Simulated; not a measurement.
# Zr: single-point calculation

System: Zr (1 atom in the cell).
Method: DFT, PBE, norm-conserving pseudopotentials, the program's default files, scalar-relativistic, no spin polarisation.

It belongs to a series of runs on one base structure; here: volume scaled by 1, norm-conserving files. Figures and captions count atoms from 1; the log counts them from 0 in places.

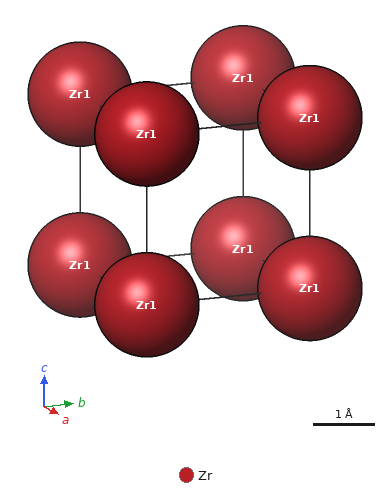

**Figure 1.** The input geometry (spheres-only view of the cell of the calculation, seen slightly off an axis; atoms are numbered from 1 in the order of the input).

**Input file**
```yaml
crystal:
  lattice:
    - [2.9161712096, 0.0, 0.0]
    - [0.0, 2.9161712096, 0.0]
    - [0.0, 0.0, 2.9161712096]
  atoms:
    - { symbol: Zr, position: [0.0, 0.0, 0.0] }
kpoints:
  mp_grid: { grid: [14, 14, 14] }
scf:
  occupations: { method: fermi_dirac, width: 0.1 }
hamiltonian:
  xc: pbe
  pseudopotentials: { kind: nc }
output:
  forces: true
  stress: true
  eigenvalues: true
```

Launched with:
```bash
dft run input.yaml --threads 1 --pin off --max-ram 2048MiB --backend cpu --events-out ev --progress --plain --runs-dir out
```

**Log**
```
Engine: dft, x86_64-unknown-linux-gnu
Pseudopotentials: kind: nc
Pseudopotential: Zr, nc, valence charge 12, recommended cutoff 897.975746 eV (normal), Zr.nc.paw
Functional definition: PBE
  parameter kappa = 0.804
  parameter beta = 0.06672455060314922
  exchange = pbe_x(kappa = kappa, mu = beta*pi^2/3)
  correlation = pbe_c(beta = beta)
Crystal: 1 atoms, lattice volume = 24.799 Å³
Basis set: ecut = 897.975746 eV, 1503 PW (Γ), exchange–correlation on 60×60×60 points (8 copies of the dense FFT grid, shifted against one another)
Bands: 10, of which v1, the nominal top of the filled ones, is band 6 counted from 1 (5 counted from 0)
Symmetry: 48 space group operations
Space group: Pm-3m (ITA 221), of the structure as read, at distance tolerance 2.9e-5 Å
k-points: 120 of 2744
Non-local potential: Zr, projectors of the file, l = 0: 2, l = 1: 2, l = 2: 2
Initial density: superposition of atomic densities (chi_scale 0.1, normalization cell)
Initial wavefunctions: pseudopotential atomic-orbital guess
Functional: x = pbe(κ = 0.804, μ = 0.2195149727645171), c = pbe(β = 0.06672455060314922)
SCF iter   1: F=—  HF=-1376.305822 eV  |F-HF|=—  |Δ(HF+E_count)|=         —  Δρ=2.53e-2  dr2=8.47e-2  ethr=3.10e-3  ⟨swp⟩=6.2  Hψ=9260  notcnv=0
preconditioner: auto → none  [metal: Δε(μ)=0.003 eV  Ē_g=4.632 eV  σ=0.100 eV  W_gap=0.01  n_scr=6 (ndim 8)  ℏωp=14.9 eV  f_vac=0.000  D(μ)=1.76/eV (n_scr^D=18)  sad-step TF]
SCF iter   2: F=—  HF=-1376.296045 eV  |F-HF|=—  |Δ(HF+E_count)|=   9.78e-3  Δρ=1.47e-2  dr2=2.73e-2  ethr=7.06e-4  ⟨swp⟩=1.7  Hψ=2351  notcnv=0
SCF iter   3: F=—  HF=-1376.295221 eV  |F-HF|=—  |Δ(HF+E_count)|=   8.24e-4  Δρ=1.17e-3  dr2=2.94e-4  ethr=2.28e-4  ⟨swp⟩=3.0  Hψ=2308  notcnv=0
SCF iter   4: F=—  HF=-1376.295245 eV  |F-HF|=—  |Δ(HF+E_count)|=   2.41e-5  Δρ=3.45e-4  dr2=5.87e-6  ethr=2.45e-6  ⟨swp⟩=2.8  Hψ=2328  notcnv=0
SCF iter   5: F=—  HF=-1376.295250 eV  |F-HF|=—  |Δ(HF+E_count)|=   5.00e-6  Δρ=1.79e-5  dr2=3.48e-8  ethr=8.33e-10  ⟨swp⟩=7.5  Hψ=9075  notcnv=0
SCF iter   6: F=-1376.295250 eV  HF=-1376.295250 eV  |F-HF|=3.14e-11  |Δ(HF+E_count)|=   1.09e-8  Δρ=1.62e-6  dr2=1.67e-10  ethr=2.90e-10  ⟨swp⟩=3.7  Hψ=4767  notcnv=0
SCF 1 converged in 6 iterations: F = -1376.295250 eV  dr2 = 1.67e-10
```

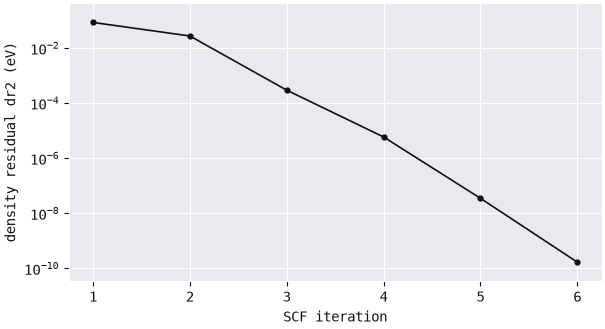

**Figure 2.** Convergence of the self-consistent field: density residual dr2 against the SCF iteration. The residual falls at every step.

```
SCF converged after 6 iterations
Free energy (F): -1376.295250 eV
Harris-Foulkes:  -1376.295250 eV  (|F-HF|=3.14e-11)
Internal energy: -1376.238415 eV  (E = F + TS)
E sigma→0 (E₀):  -1376.266833 eV
Entropy (-TS):   -0.056836 eV (-56.836 meV/atom)
Fermi energy:    12.788341 eV
--- Per-component energies (eV) ---
  E_band       = -108.058958
  E_kinetic    = 395.927362
  E_local      = -939.934298  (includes V_loc(G=0)·N_el)
  E_nonlocal   = 236.598286
  E_hartree    = 212.630988
  E_xc         = -272.727935
  E_vxc        = -225.912239  (∫ρ·V_xc dr)
  E_ewald      = -1008.732818
  E_smearing   = -0.056836  (= −TS)
  E_closure    = 0.000000  (closes the sum)
  Σ components = -1376.295250   (vs F -1376.295250, Δ=0.00e0)
--- Forces (eV/Å), atoms counted from 1 ---
  atom   1  Zr     0.00000000    -0.00000000     0.00000000
  max |Σ_I F_I| component: 6.16e-33 eV/Å
--- Stress (GPa, compression-positive) ---
        0.004995      -0.000000      -0.000000
        0.000000       0.004995       0.000000
        0.000000       0.000000       0.004995
  P = ⅓ Tr σ = 0.0050 GPa (0.050 kbar)
--- Band table (eV; the first three rows and the last of 120) ---
  k-point 0: bands = ["-35.8244", "-13.2628", "-13.2628", "-13.2628", "7.7792", "11.1442", "11.1442", "18.3443", "18.3443", "18.3443"]
  k-point 1: bands = ["-35.8176", "-13.3264", "-13.2575", "-13.2575", "7.9075", "11.1805", "11.2776", "18.1181", "18.1181", "18.3592"]
  k-point 2: bands = ["-35.7984", "-13.5013", "-13.2425", "-13.2425", "8.2650", "11.2848", "11.6632", "17.5602", "17.5602", "18.4014"]
  k-point 119: bands = ["-35.4171", "-14.1159", "-14.1159", "-14.1159", "11.3147", "11.3147", "11.3147", "19.3501", "20.4917", "20.4917"]
```

**Key numbers**

| quantity | value |
| --- | --- |
| outcome | converged |
| space group (tolerance 0.01 Å) | Pm-3m (221) |
| electrons treated | 12 |
| free energy | −1376.2953 eV |
| Fermi energy | 12.788 eV |
| pressure | 0.00 GPa |
| largest force (length of the vector) | under 0.001 eV/Å |
| hardware | 1 thread of Intel Xeon (Granite Rapids), 64 GiB of memory available, shared host |
| wall time | 2.2 s |
| peak memory | 0.33 GiB |
